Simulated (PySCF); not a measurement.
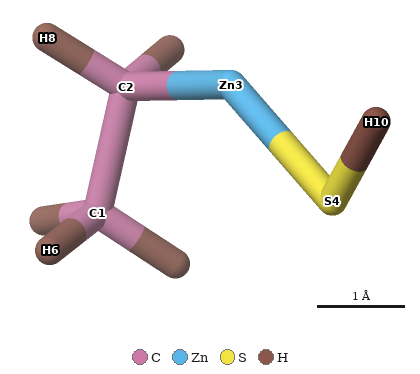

Figure 1. The input geometry (stick view, seen at a tilt; atoms are numbered from 1 in the order of the input). Sticks mark near contacts. Bond lengths as drawn: C–C 1.52 Å, C–H 1.09 Å, C–Zn 2.04 Å, H–S 1.32 Å and S–Zn 2.30 Å.

# Geometry relaxation, with input and output: C2H6SZn

System: C2H6SZn, SMILES C[CH2][Zn][SH].
Method: PBE0-D3(BJ)/def2-SVP geometry optimisation, gas phase (PySCF 2.14.0).

The input:
```
{"job": {"xc": "PBE0", "basis": "def2-SVP", "d3": "d3bj", "grid": 2, "kind": "geom"}, "charge": 0, "multiplicity": 1}
C     -0.839898     1.097833     0.182866
C      0.459588     0.611870     0.810250
Zn     0.898453    -1.159464    -0.112228
S      0.266847    -2.553090    -1.830754
H     -0.742344     1.218182    -0.896440
H     -1.659966     0.407672     0.379971
H     -1.114595     2.068326     0.600386
H      0.337737     0.495347     1.884065
H      1.251326     1.338408     0.641461
H      1.142853    -3.525082    -1.659576
```

The first line tells a small driver script what to run in PySCF; the rest is the geometry in Å.

Command:
```bash
OMP_NUM_THREADS=1 python <driver script> task.json out
```

Output:
```
step   0  E = -2256.50476253  max force = 0.021069
step   1  E = -2256.51198317  max force = 0.010858
step   2  E = -2256.51460979  max force = 0.005342
step   3  E = -2256.51668998  max force = 0.006887
step   4  E = -2256.51783956  max force = 0.005959
step   5  E = -2256.51837406  max force = 0.001836
step   6  E = -2256.51839735  max force = 0.000511
step   7  E = -2256.51840058  max force = 0.000208
optimisation converged
```

Trajectory as extended XYZ (Å, eV, eV/Å), 8 frames, from step=0 to step=7:
```
10
Properties=species:S:1:pos:R:3:forces:R:3 step=0 energy=-61402.62215
C    -0.8399    1.0978    0.1829    0.4496  -0.1754   0.1937
C     0.4596    0.6119    0.8103    0.0904  -1.0094  -0.5814
Zn    0.8984   -1.1595   -0.1122   -0.8121   0.3871  -0.5454
S     0.2668   -2.5531   -1.8308   -0.1999   1.0834   0.6117
H    -0.7423    1.2182   -0.8964   -0.0989   0.0587  -0.3918
H    -1.6600    0.4077    0.3800   -0.3689  -0.1937  -0.0223
H    -1.1146    2.0683    0.6004   -0.2212   0.3845   0.0907
H     0.3377    0.4954    1.8841    0.0696  -0.1258   0.5026
H     1.2513    1.3384    0.6415    0.4566   0.2235  -0.0356
H     1.1428   -3.5251   -1.6596    0.6350  -0.6329   0.1779
10
Properties=species:S:1:pos:R:3:forces:R:3 step=1 energy=-61402.81863
C    -0.8557    1.1450    0.2056    0.1916   0.0073   0.1348
C     0.4452    0.5742    0.7687    0.0708  -0.5583  -0.3107
Zn    0.7776   -1.1347   -0.2193   -0.4207   0.1715  -0.3089
S     0.3267   -2.6305   -1.8399    0.0894   0.3662   0.3710
H    -0.7945    1.3115   -0.8791   -0.0716   0.0265  -0.0954
H    -1.7088    0.4793    0.3958   -0.1155  -0.0252  -0.0377
H    -1.0906    2.1157    0.6692   -0.0939   0.0980   0.0043
H     0.3574    0.4120    1.8513    0.0659  -0.0558   0.1158
H     1.2742    1.2770    0.6079    0.1378   0.0193   0.0126
H     1.2684   -3.5495   -1.5602    0.1460  -0.0496   0.1141
10
Properties=species:S:1:pos:R:3:forces:R:3 step=2 energy=-61402.89011
C    -0.8636    1.1638    0.2133    0.0975   0.0718   0.1222
C     0.4351    0.5379    0.7315    0.0393  -0.1794  -0.0691
Zn    0.7223   -1.1237   -0.2695   -0.2747   0.0588  -0.2411
S     0.3537   -2.6439   -1.8284    0.1343   0.0025   0.1367
H    -0.8295    1.3639   -0.8698   -0.0073  -0.0025  -0.0104
H    -1.7377    0.5188    0.3961   -0.0106  -0.0085  -0.0140
H    -1.0726    2.1296    0.7064   -0.0229   0.0001  -0.0087
H     0.3742    0.3430    1.8140    0.0106   0.0152   0.0197
H     1.2886    1.2175    0.5765    0.0088   0.0184   0.0206
H     1.3296   -3.5068   -1.4702    0.0249   0.0235   0.0442
10
Properties=species:S:1:pos:R:3:forces:R:3 step=3 energy=-61402.94671
C    -0.8783    1.2129    0.2396   -0.0696   0.0979   0.0283
C     0.4008    0.4863    0.6608    0.0502   0.1638   0.1673
Zn    0.6157   -1.1251   -0.3853   -0.1091   0.1057  -0.0292
S     0.4367   -2.7295   -1.8282    0.1071  -0.3541  -0.1658
H    -0.8815    1.4768   -0.8322    0.0317  -0.0170   0.0401
H    -1.7826    0.6051    0.4148    0.0505   0.0038   0.0039
H    -1.0260    2.1590    0.7929    0.0354  -0.0567  -0.0074
H     0.3756    0.2419    1.7372   -0.0091   0.0220  -0.0306
H     1.2841    1.1335    0.5164   -0.0427  -0.0027   0.0112
H     1.4554   -3.4610   -1.3161   -0.0444   0.0373  -0.0178
10
Properties=species:S:1:pos:R:3:forces:R:3 step=4 energy=-61402.97799
C    -0.8883    1.2585    0.2679   -0.0986   0.0699  -0.0118
C     0.3684    0.4551    0.6066    0.0221   0.1995   0.1558
Zn    0.5301   -1.1355   -0.4853   -0.0451   0.1026   0.0391
S     0.5097   -2.8253   -1.8417    0.1009  -0.3064  -0.1282
H    -0.9148    1.5766   -0.7888    0.0406  -0.0184   0.0416
H    -1.8139    0.6828    0.4414    0.0577   0.0020   0.0094
H    -0.9769    2.1803    0.8719    0.0441  -0.0538  -0.0031
H     0.3689    0.1696    1.6741   -0.0212  -0.0032  -0.0471
H     1.2730    1.0749    0.4682   -0.0453  -0.0188  -0.0171
H     1.5438   -3.4370   -1.2142   -0.0552   0.0266  -0.0385
10
Properties=species:S:1:pos:R:3:forces:R:3 step=5 energy=-61402.99254
C    -0.8984    1.3027    0.2904   -0.0496   0.0190  -0.0159
C     0.3307    0.4345    0.5546   -0.0075   0.0944   0.0461
Zn    0.4536   -1.1514   -0.5696    0.0189   0.0078   0.0282
S     0.5851   -2.9297   -1.8366    0.0034  -0.0429  -0.0201
H    -0.9378    1.6691   -0.7488    0.0219  -0.0078   0.0150
H    -1.8406    0.7581    0.4678    0.0241  -0.0034   0.0055
H    -0.9236    2.1955    0.9398    0.0180  -0.0180   0.0021
H     0.3504    0.1112    1.6106   -0.0131  -0.0242  -0.0210
H     1.2532    1.0259    0.4148   -0.0082  -0.0196  -0.0274
H     1.6274   -3.4159   -1.1232   -0.0078  -0.0053  -0.0125
10
Properties=species:S:1:pos:R:3:forces:R:3 step=6 energy=-61402.99317
C    -0.8976    1.3049    0.2903   -0.0136   0.0061  -0.0043
C     0.3318    0.4390    0.5580   -0.0028   0.0263   0.0086
Zn    0.4566   -1.1533   -0.5617    0.0098  -0.0048   0.0071
S     0.5746   -2.9334   -1.8354   -0.0028  -0.0007   0.0067
H    -0.9335    1.6686   -0.7495    0.0061   0.0008   0.0038
H    -1.8382    0.7589    0.4687    0.0055  -0.0004   0.0010
H    -0.9216    2.1978    0.9388    0.0038  -0.0028   0.0028
H     0.3500    0.1155    1.6136   -0.0034  -0.0127  -0.0065
H     1.2544    1.0284    0.4143    0.0004  -0.0089  -0.0136
H     1.6236   -3.4265   -1.1372   -0.0030  -0.0029  -0.0055
10
Properties=species:S:1:pos:R:3:forces:R:3 step=7 energy=-61402.99326
C    -0.8957    1.3083    0.2904    0.0088  -0.0017   0.0042
C     0.3322    0.4405    0.5582   -0.0053  -0.0054  -0.0098
Zn    0.4545   -1.1565   -0.5568    0.0030  -0.0055  -0.0027
S     0.5632   -2.9393   -1.8295   -0.0063   0.0091   0.0107
H    -0.9299    1.6718   -0.7492   -0.0009   0.0029  -0.0012
H    -1.8366    0.7637    0.4698   -0.0028   0.0007  -0.0016
H    -0.9166    2.2009    0.9394   -0.0020   0.0024   0.0021
H     0.3506    0.1161    1.6133    0.0017  -0.0004   0.0018
H     1.2564    1.0259    0.4103    0.0035  -0.0008  -0.0025
H     1.6218   -3.4314   -1.1458    0.0003  -0.0013  -0.0009
```

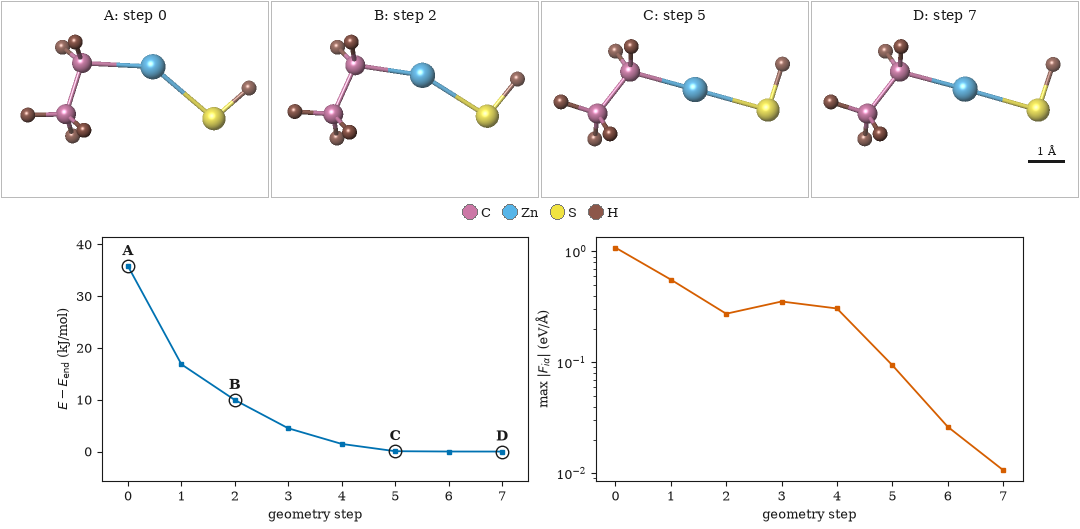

Figure 2. Frames of the relaxation (ball-and-stick view, seen at a tilt) above the curves, on which the letters mark them (steps are counted from 0).

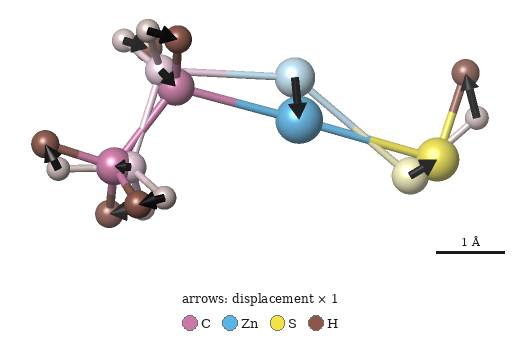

Figure 3. Start (faint) and end (solid) with the displacements as black arrows, at true length (ball-and-stick view, seen at a tilt). The two geometries are laid on each other by the best rigid fit. The atom that moves furthest after the best rigid fit is H10 (0.69 Å). By element the largest moves are H 0.69 Å, Zn 0.64 Å, S 0.48 Å, C 0.33 Å. Distances before and after: Zn3–S4 2.301 → 2.193 Å, C2–Zn3 2.045 → 1.951 Å, S4–H10 1.320 → 1.353 Å, C1–H5 1.090 → 1.102 Å. Among the angles that change: C2–Zn3–S4 143.4° → 179.0°, C1–C2–Zn3 105.9° → 114.5°, Zn3–S4–H10 99.6° → 92.4°. The energy falls by 35.8 kJ/mol in 7 geometry steps. The largest force component goes from 1.1 to 0.011 eV/Å. (Atoms are counted from 1 in the order of the input.)

Key numbers:

| quantity | value |
| --- | --- |
| outcome | converged |
| total energy | −2256.518401 hartree |
| dipole moment | 2.08 D |
| point group | C1 |
| hardware | 1 CPU thread, shared host |
| wall time | 72 s |
| peak memory | 0.54 GiB |

Hardware used: one thread of Arm Neoverse N1. The machine was shared with other jobs.
